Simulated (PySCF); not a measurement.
## Run report: Mo²⁺, atomic calculation

System: Mo²⁺, configuration 1s2 2s2 2p6 3s2 3p6 3d10 4s2 4p6 4d3 5s1, multiplicity 5.
Method: unrestricted r2SCAN, x2c-TZVPPall plus 1 even-tempered diffuse shell per l, spin-free X2C-1e, Gaussian nucleus (PySCF).

Output (extracts):
```
damping factor = 0
level_shift factor = 0
DIIS = <class 'pyscf.scf.diis.CDIIS'>
diis_start_cycle = 1
diis_space = 10
diis_damp = 0
SCF conv_tol = 1e-09
SCF conv_tol_grad = None
number electrons alpha = 22  beta = 18
XC functionals = R2SCAN
    J. W. Furness, A. D. Kaplan, J. Ning, J. P. Perdew, and J. Sun.,  J. Phys. Chem. Lett. 11, 8208-8215 (2020)
    J. W. Furness, A. D. Kaplan, J. Ning, J. P. Perdew, and J. Sun.,  J. Phys. Chem. Lett. 11, 9248-9248 (2020)
    J. W. Furness, A. D. Kaplan, J. Ning, J. P. Perdew, and J. Sun.,  J. Phys. Chem. Lett. 11, 8208-8215 (2020)
    J. W. Furness, A. D. Kaplan, J. Ning, J. P. Perdew, and J. Sun.,  J. Phys. Chem. Lett. 11, 9248-9248 (2020)
cycle= 1 E= -4047.34550449945  delta_E= -0.00949  |g|= 0.0471  |ddm|= 0.397
cycle= 2 E= -4047.34563904967  delta_E= -0.000135  |g|= 0.0171  |ddm|= 0.0532
cycle= 3 E= -4047.34565487755  delta_E= -1.58e-05  |g|= 0.0018  |ddm|= 0.00964
cycle= 4 E= -4047.34565549473  delta_E= -6.17e-07  |g|= 0.000421  |ddm|= 0.00475
cycle= 5 E= -4047.34565553987  delta_E= -4.51e-08  |g|= 7.85e-06  |ddm|= 0.00123
cycle= 6 E= -4047.34565553997  delta_E= -9.64e-11  |g|= 4.38e-07  |ddm|= 0.00016
converged SCF energy = -4047.34565553997  <S^2> = 6.0021281  2S+1 = 5.0008512
```

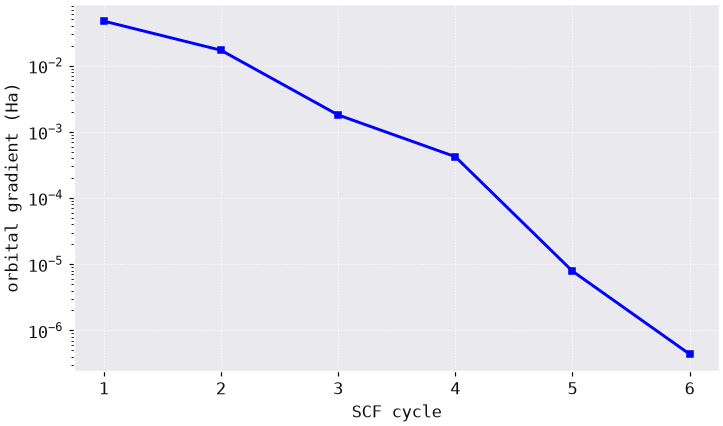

Convergence: orbital gradient against the SCF cycle. The residual falls at every step. It goes from 0.047 to 4.4×10⁻⁷ in 6 steps.

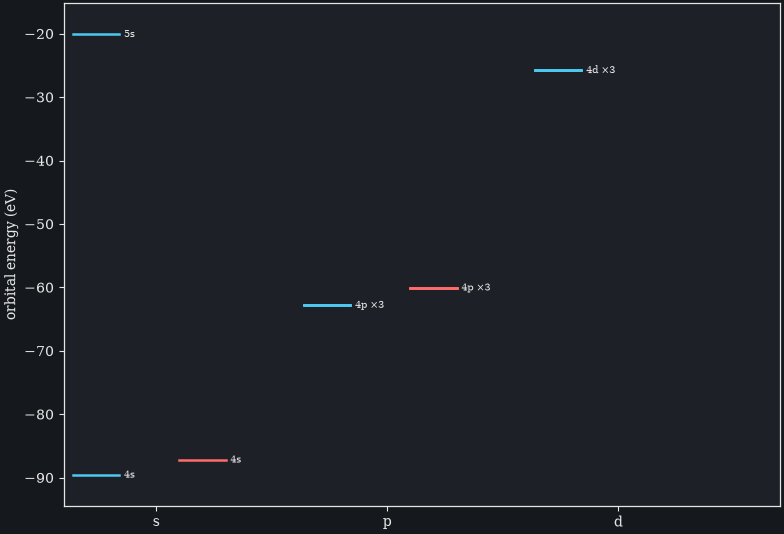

Orbital energies of the mean field, from the top down to −89.6 eV, by angular momentum, α spin at the left of each column and β at the right; ×n counts the orbitals under one label. Empty levels that the record names by l alone aren't drawn. The highest filled orbital is 5s α at −20.1 eV, the lowest empty one d α at −24.0 eV.

Input file:
```python
from pyscf import gto, scf, dft, mp, cc
import basis_set_exchange as bse
mol = gto.M(atom="Mo 0 0 0", charge=2, spin=4, symmetry="D2h",
            basis=gto.basis.parse(bse.get_basis("x2c-TZVPPall", elements=["Mo"], fmt="nwchem", augment_diffuse=1)),
            nucmod="G")
mf = dft.UKS(mol, xc="R2SCAN").sfx2c1e()
mf.irrep_nelec = {'Ag': (7, 6), 'B1g': (2, 1), 'B2g': (2, 1), 'B3g': (2, 1), 'B1u': (3, 3), 'B2u': (3, 3), 'B3u': (3, 3)}
mf.kernel()
```

The script is an equivalent of what the driver set up; the driver started from orbitals of its own, so the log can be shorter than this script's would be, and it computed the properties (radii, ⟨L²⟩, response) afterwards. It held the occupations shell by shell, which the script's counts by irreducible representation don't always enforce.

Summary:

| quantity | value |
| --- | --- |
| outcome | converged |
| total energy | −4047.3457 hartree |
| ⟨S²⟩ | 6.002 |
| ⟨L²⟩ | 12.02 |
| SCF iterations | 6 |
| hardware | 1 CPU thread, shared host |
| CPU time | 4.2 s (integrals apart) |

Remarks:

The driver held the occupations shell by shell, and empty d levels lie below the filled 5s. The script shown fixes the counts by irreducible representation only, so by itself it can fall to another configuration. This is not the ground configuration of the species.
